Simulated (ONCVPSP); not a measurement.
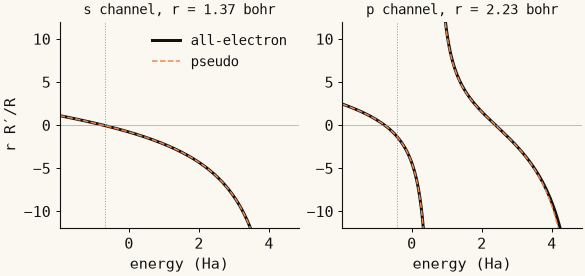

Figure 1. Logarithmic derivatives r R′/R at the test radius against energy, all-electron atom (solid) and pseudo-atom (dashed). Here R(r) is the radial function. The dotted line marks the reference energy of the channel. Not drawn: d: not judged; f: not judged.

- Ghost states: the plot shows none: pseudo and all-electron curves have the same branches in all channels drawn. The separate test gives: GHOST(-) flagged for s at -157.3 eV; no localised positive-energy state flagged. The bound ghosts lie below the range of the plot.
- Zeros of the logarithmic derivative: s: all-electron -0.7 Ha, pseudo -0.7 Ha; p: all-electron -0.8 and 2.4 Ha, pseudo -0.8 and 2.4 Ha.

## Pseudopotential generation, with input and output: Si

- system: silicon (Si, Z = 14), core [Ne], reference valence 3s2 3p1 (an ion of charge +1), valence charge 4.
- method: ONCV potential, BLYP, non-relativistic, made with ONCVPSP 4.0.1

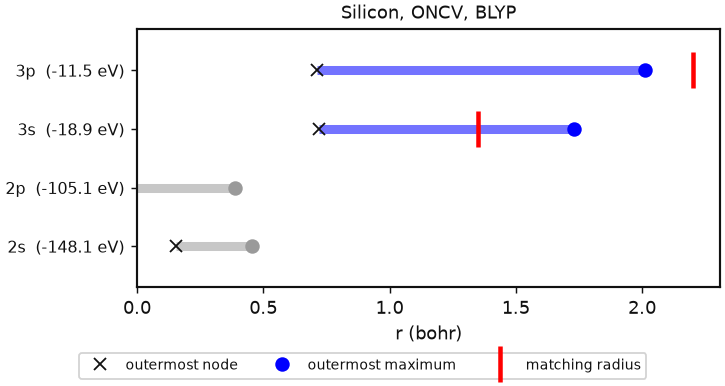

Figure 2. Outer shells of the all-electron reference atom: each bar runs from the outermost node (or the nucleus) to the outermost maximum of u(r); the tick is the radius chosen for the pseudo-wave. Shells without a tick have no pseudo-wave of their own. Levels, nodes and maxima are from ld1.x, non-relativistic.

- Radii against the shells: 3s: 1.35 bohr, between node and maximum; 3p: 2.20 bohr, outside the maximum.

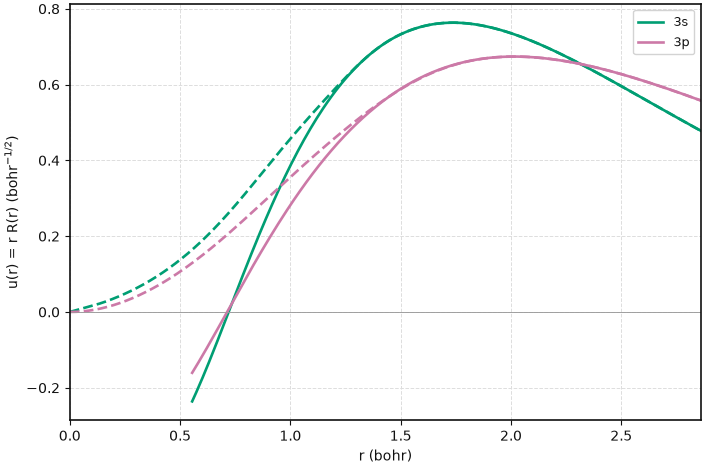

Figure 3. Partial waves u(r) = r R(r), all-electron (solid) and pseudo (dashed). The innermost oscillations of some all-electron curves aren't drawn. Reference configuration 3s2 3p1.

- Matching radii: 3s at 1.35 bohr; 3p at 2.20 bohr. The curves merge smoothly, so the plot gives these only roughly.
- Nodes of the pseudo-waves: 3s has no node; 3p has no node.
- Cutoffs needed: 8.0 Ha (loose) and 69 Ha (tight), as the cutoffs at which the residual kinetic energy of the hardest occupied pseudo-wave falls to 1 and 0.1 mHa per electron. The potential isn't sound: its ghost test gives GHOST(-) flagged for s at -157.3 eV; no localised positive-energy state flagged.

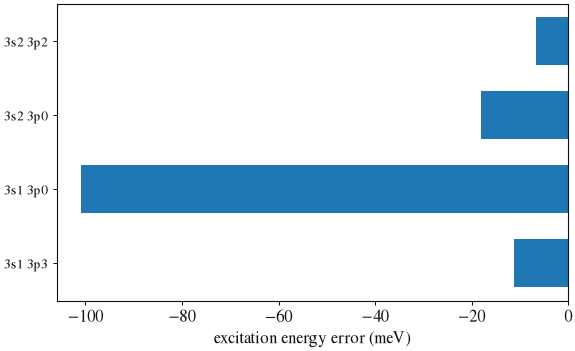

Figure 4. Errors, all-electron minus pseudo, of the energies of valence configurations relative to the unpolarised reference 3s2 3p1.

- Worst configuration: 3s1 3p0 (charge +3): the error is -101 meV on an all-electron energy of +49.83 eV relative to the reference, or 0.2 %.

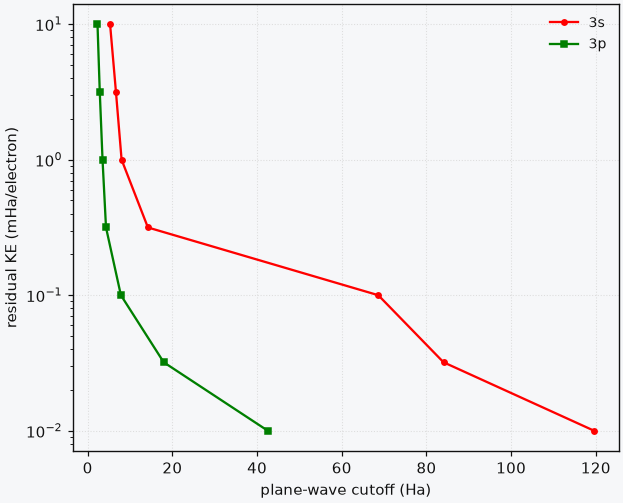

Figure 5. Residual kinetic energy of the pseudo-waves (the first of each channel, and further valence shells) beyond the plane-wave cutoff, as the generator prints it.

- Cutoffs for the occupied states: 8.0 Ha for 1 mHa and 69 Ha for 0.1 mHa per electron. The first is set by 3s.
- Hardest wave at 1 mHa per electron: 3s, with rc = 1.35 bohr and qcut = 5.1 1/bohr. The optimisation minimises, but can't always remove, the kinetic energy above qcut²/2 = 13.0 Ha, and a larger rc would as a rule soften the wave at some cost in transferability.
- Cutoffs for 1 mHa per electron: 3s: 8.0 Ha; 3p: 3.5 Ha.

Input and output of the run follow.

**Input**
```
# ATOM AND REFERENCE CONFIGURATION
# atsym  z   nc   nv     iexc    psfile
  Si 14.00    3    2  -106131      upf
#
#   n    l    f
    1    0    2.00
    2    0    2.00
    2    1    6.00
    3    0    2.00
    3    1    1.00
#
# PSEUDOPOTENTIAL AND OPTIMIZATION
# lmax
    1
#
#   l,   rc,      ep,       ncon, nbas, qcut
    0    1.35    0.00    3    6    5.10
    1    2.20    0.00    5    9    3.90
#
# LOCAL POTENTIAL
# lloc, lpopt,  rc(5),   dvloc0
    4    5    0.95    3.00
#
# VANDERBILT-KLEINMAN-BYLANDER PROJECTORs
# l, nproj, debl
    0    2    2.00
    1    2    3.10
#
# MODEL CORE CHARGE
# icmod, fcfact, rcfact
    3    4.50    1.60
#
# LOG DERIVATIVE ANALYSIS
# epsh1, epsh2, depsh
   -2.00    5.00    0.02
#
# OUTPUT GRID
# rlmax, drl
    6.00    0.01
#
# TEST CONFIGURATIONS
# ncnf
    4
# nvcnf
#   n    l    f
    2
    3    0    2.00
    3    1    2.00
#
    2
    3    0    2.00
    3    1    0.00
#
    2
    3    0    1.00
    3    1    0.00
#
    2
    3    0    1.00
    3    1    3.00
#
```

The log's header says scalar-relativistic, as this program prints it for non-relativistic runs too.

Launched with:
```bash
oncvpspnr.x < Si.dat > Si.out
```

**Log (extracts)**
```
ONCVPSP  (Optimized Norm-Conservinng Vanderbilt PSeudopotential)
scalar-relativistic version 4.0.1

#   n    l    f        energy (Ha)
    1    0    2.00    -6.5859779E+01
    2    0    2.00    -5.4439920E+00
    2    1    6.00    -3.8626162E+00
    3    0    2.00    -6.9294955E-01
    3    1    1.00    -4.2365958E-01

Reference configufation results
  iterations    30
  all-electron total energy (Ha)   -2.89085110D+02

Begin loop to  construct optimized pseudo wave functions
and semi-local pseudopoentials for all angular momenta

   Wellstate for l =  0  n =  5
     eigenvalue =   1.3071
     asymptotic potential =   1.8071
     half-point radius =  4.0643

Calculating optimized projector #   1

 for l=   0

    Fraction of norm inside rc  0.163270
    Optimizing pswf for qcut=   5.09 a_B^-1,  ecut=  12.94 Ha
    Residual kinetic energy error=  3.38D-04 Ha

    Energy error per electron        Cutoff
         Ha          eV             Ha
         0.01000     0.27211        5.28
         0.00100     0.02721        8.00
         0.00010     0.00272       68.62
         0.00001     0.00027      119.58

Calculating optimized projector #   2

 for l=   0

    Fraction of norm inside rc  0.070471
    Optimizing pswf for qcut=   5.09 a_B^-1,  ecut=  12.94 Ha
    Residual kinetic energy error=  4.93D-03 Ha

    Energy error per electron        Cutoff
         Ha          eV             Ha
         0.01000     0.27211       10.49
         0.00100     0.02721       23.48
         0.00010     0.00272       87.99
         0.00001     0.00027      103.49

   Wellstate for l =  1  n =  6
     eigenvalue =   2.6763
     asymptotic potential =   3.1763
     half-point radius =  4.3771

Calculating optimized projector #   1

 for l=   1

    Fraction of norm inside rc  0.447635
    Optimizing pswf for qcut=   3.89 a_B^-1,  ecut=   7.58 Ha
    Residual kinetic energy error=  1.13D-04 Ha

    Energy error per electron        Cutoff
         Ha          eV             Ha
         0.01000     0.27211        2.32
         0.00100     0.02721        3.51
         0.00010     0.00272        7.84
         0.00001     0.00027       42.53

Calculating optimized projector #   2

 for l=   1

    Fraction of norm inside rc  0.122887
    Optimizing pswf for qcut=   3.89 a_B^-1,  ecut=   7.58 Ha
    Residual kinetic energy error=  2.24D-03 Ha

    Energy error per electron        Cutoff
         Ha          eV             Ha
         0.01000     0.27211        5.46
         0.00100     0.02721        8.79
         0.00010     0.00272       30.60
         0.00001     0.00027       60.04

Construct Vanderbilt / Kleinmman-Bylander projectors

B matrix Hermiticity error, ll=   0
   1   2    2.2565E-08

  Orthonormal projector coefficients -1.0775E+01  3.1916E+00

B matrix Hermiticity error, ll=   1
   1   2    4.2495E-08

  Orthonormal projector coefficients  3.3568E+00  4.8657E-01

Model core correction analysis
  based on d2Exc/dn_idn_j

d2excae - all-electron derivatives

   -3.982400D-02   -3.461788D-02
   -3.461689D-02   -3.383063D-02

d2excps - pseudofunction derivatives with no core correction

   -4.653551D-02   -3.869472D-02
   -3.869835D-02   -3.633177D-02

rms 2nd derivative error    4.598341E-03

rmatch, rhocmatch    1.2054    0.6456

Teter function model core charge with specified parameters

d2excps - pseudofunction derivatives with core correction

   -3.836563D-02   -3.329589D-02
   -3.329587D-02   -3.244195D-02

rms 2nd derivative error    1.373682E-03

Pseudoatom total energy   -3.507557

Diagnostic tests using Vanderbilt-Kleinman-Bylander pseudopotentials
  1 or more projectors used as specified by nproj input data

   l    rcore       rmatch      e in        delta e   norm test  slope test

   0   1.3504671   1.3914702  -0.6929495  -0.0000668   0.9998875   1.0002479
run_diag: lschvkbbe ERROR   2   1   0  60  1.30705044E+00  1.12634540E+00
   0   1.3504671   1.3914702   1.3070504  -0.1807050   0.1485072   0.1809954

   1   2.2055577   2.2725232  -0.4236596   0.0000000   1.0000000   1.0000000
   1   2.2055577   2.2725232   2.6763404   0.0000001   1.0000000   1.0000000

 Testing for bound ghosts
   n   l    E NL Schr. Eq   E Basis Diag.   E Cutoff

       0                       -5.781670    101.62  WARNING - GHOST(-)
   1   0       -0.693016       -0.659412    101.62

   2   1       -0.423660       -0.421439     80.97

 Testing for highly-localized positive-energy ghosts
       l    <radius>/rc     E Basis Diag.   E Cutoff

Test configuration 0

   n   l     f        eae           eps        diff
   1   0  2.0000  -65.85977910
   2   0  2.0000   -5.44399199
   2   1  6.0000   -3.86261621
   3   0  2.0000   -0.69294955   -0.69301639   -6.68D-05
   3   1  1.0000   -0.42365958   -0.42365958    0.00D+00

    Total energies and differences
      AE_ref= -2.89085110D+02  AE_tst= -2.89085110D+02  dif=  0.00D+00
      PS_ref= -3.50755654D+00  PS_tst= -3.50755654D+00  dif=  0.00D+00
      PSP excitation error=  0.00D+00

Test configuration 1

   n   l     f        eae           eps        diff
   1   0  2.0000  -65.50360954
   2   0  2.0000   -5.09490537
   2   1  6.0000   -3.51291213
   3   0  2.0000   -0.39093558   -0.39067478    2.61D-04
   3   1  2.0000   -0.14466892   -0.14432744    3.41D-04

    Total energies and differences
      AE_ref= -2.89085110D+02  AE_tst= -2.89364394D+02  dif= -2.79D-01
      PS_ref= -3.50755654D+00  PS_tst= -3.78659433D+00  dif= -2.79D-01
      PSP excitation error= -2.46D-04

Test configuration 2

   n   l     f        eae           eps        diff
   1   0  2.0000  -66.30993462
   2   0  2.0000   -5.87830600
   2   1  6.0000   -4.29817129
   3   0  2.0000   -1.04441666   -1.04602602   -1.61D-03

    Total energies and differences
      AE_ref= -2.89085110D+02  AE_tst= -2.88500758D+02  dif=  5.84D-01
      PS_ref= -3.50755654D+00  PS_tst= -2.92253662D+00  dif=  5.85D-01
      PSP excitation error= -6.67D-04

Test configuration 3

   n   l     f        eae           eps        diff
   1   0  2.0000  -66.88907069
   2   0  2.0000   -6.43167748
   2   1  6.0000   -4.85272202
   3   0  1.0000   -1.45326028   -1.45802118   -4.76D-03

    Total energies and differences
      AE_ref= -2.89085110D+02  AE_tst= -2.87253771D+02  dif=  1.83D+00
      PS_ref= -3.50755654D+00  PS_tst= -1.67251165D+00  dif=  1.84D+00
      PSP excitation error= -3.71D-03

Test configuration 4

   n   l     f        eae           eps        diff
   1   0  2.0000  -65.56371457
   2   0  2.0000   -5.15342234
   2   1  6.0000   -3.57100941
   3   0  1.0000   -0.41843159   -0.41830423    1.27D-04
   3   1  3.0000   -0.16549860   -0.16512341    3.75D-04

    Total energies and differences
      AE_ref= -2.89085110D+02  AE_tst= -2.89114700D+02  dif= -2.96D-02
      PS_ref= -3.50755654D+00  PS_tst= -3.53673579D+00  dif= -2.92D-02
      PSP excitation error= -4.10D-04
```

**Key numbers**

- outcome: generated, with a ghost state
- cutoffs needed: 8.0 Ha and 69 Ha (the cutoffs at which the residual kinetic energy of the hardest occupied pseudo-wave falls to 1 and 0.1 mHa per electron)
- ghost test: GHOST(-) flagged for s at -157.3 eV; no localised positive-energy state flagged
- largest excitation error: -101 meV (all-electron minus pseudo) for 3s1 3p0, out of 4 test configurations
- rms error of d²Exc/dni dnj: 4.60 mHa without and 1.37 mHa with the model core
- range over which the phases arctan(r R′/R) at the test radius agree within 0.05 rad (a looser test near the poles than one of phase shifts): s: over the whole range computed; p: over the whole range computed; d: not judged, local potential alone; f: not judged, local potential alone
- hardware: 1 CPU thread, shared host
- wall time: 2 s

**Notes**

The potential has a bound ghost state, so it can't be used as it stands.
